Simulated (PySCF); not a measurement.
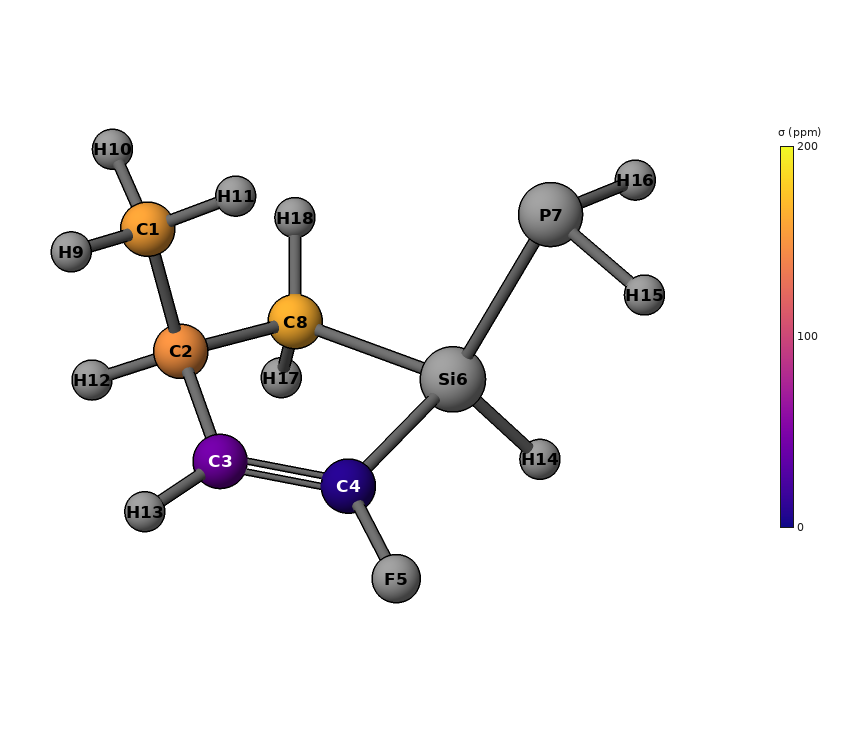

Atoms are coloured by their isotropic NMR shieldings (C only, the others grey). Computed geometry: GFN2-xTB optimisation. No frequency run is at hand to confirm it as a minimum. Properties computed with GIAO PBE0/pcSseg-1 NMR shielding, non-relativistic, gas phase (PySCF 2.14.0).

### Which C atom is the most shielded (lowest chemical shift)?

C8 (165.5 ppm).

### Which C atom is the least shielded (highest chemical shift)?

C4 (8.8 ppm).

### How wide is the range of C shifts?

156.7 ppm.

Give the isotropic NMR shieldings of the C atoms atom by atom.

```json
{"atom": "C1", "σ (ppm)": "158.5"}
{"atom": "C2", "σ (ppm)": "149.2"}
{"atom": "C3", "σ (ppm)": "44.9"}
{"atom": "C4", "σ (ppm)": "8.8"}
{"atom": "C8", "σ (ppm)": "165.5"}
```

The geometry is semi-empirical. Around P, Si such bond lengths and angles can be off by a tenth of an ångström or more and by several degrees, and values that hang on the shape move with them.

Run time: the PBE0/pcSseg-1 NMR shielding run behind this (18 atoms in its input) needed 41 s (wall time) on one thread of Arm Neoverse V1, with a peak memory of 0.91 GiB. The host was shared with other jobs, which can slow a run.
